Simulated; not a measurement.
# Is the response still linear at 0.35 V/Å? Cl-GeGe-Cl chair 3 layers, AA

The dipole of a slab grows in proportion to a weak field along its normal. Does the weak-field slope carry to a strong field?

Set-up. Plane waves with PAW datasets (the program's set soft_2), PBE-D3(BJ); atoms held at their relaxed places, 18 Å of vacuum, dipole correction, cell area 14.89 Å², 12×12 k-points, smearing 0.02585 eV. Without field the slab has a gap of 0.14 eV.

| run | field (V/Å) | dipole (e·Å) |
| --- | --- | --- |
| run 1 | −0.10 | −0.16585 |
| run 2 | 0.00 | 0.00000 |
| run 3 | 0.10 | 0.16585 |
| run 4 | 0.35 | ? |

Q: Estimate the withheld value from the rows shown.

A least-squares line through the 3 rows shown has slope 1.658500 and intercept 0.000000; no row lies more than 0.00001 e·Å off it. A perfect conductor with that slope would be 180.95 × 1.65850 / 14.89 = 20.15 Å thick. At 0.35 it gives 1.658500 × 0.35 + 0.000000 = 0.58047 e·Å, beyond the rows fitted. Rounding and scatter of the rows alone allow about ±0.00002 e·Å there.

The run itself gives 0.56980 e·Å: a miss of −0.01067 e·Å. That is 1.8 % of the induced dipole, a small departure from the straight line; meanwhile the gap has gone from 0.14 eV to under 0.05 eV.

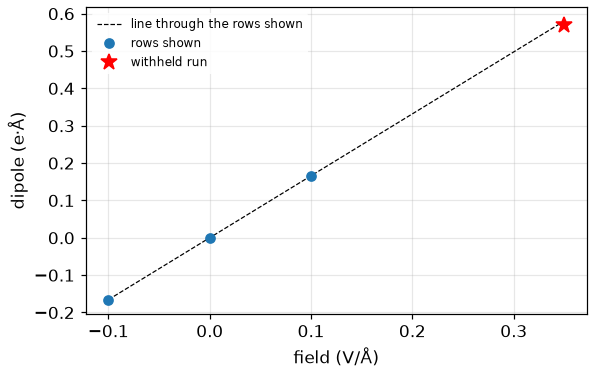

The fit and the withheld run.

Caveats: Ions are held, so this is the electronic response. Of the series that stay linear within 1 %, this collection keeps about one in seven, and it keeps all that bend. With a small gap or none the response hangs on mesh and smearing, which were not varied here.

Wall times in the study that this comes from, which may hold more runs than are used here (GeCl, 12 atoms, k-mesh 12×12×1, cutoff 420 eV), all on 4 threads of Arm Neoverse V1, shared host:

| run | level | runs | wall time |
| --- | --- | --- | --- |
| cell relaxation | PBE-D3(BJ) | 1 | 4.6 min |
| SCF, bands and DOS | PBE-D3(BJ) | 2 | 1.8 to 1.9 min each |
| SCF and bands | PBE-D3(BJ) | 4 | 74 to 77 s each |
| SCF and bands | PBE, spin-orbit | 2 | 9 to 9.4 min each |
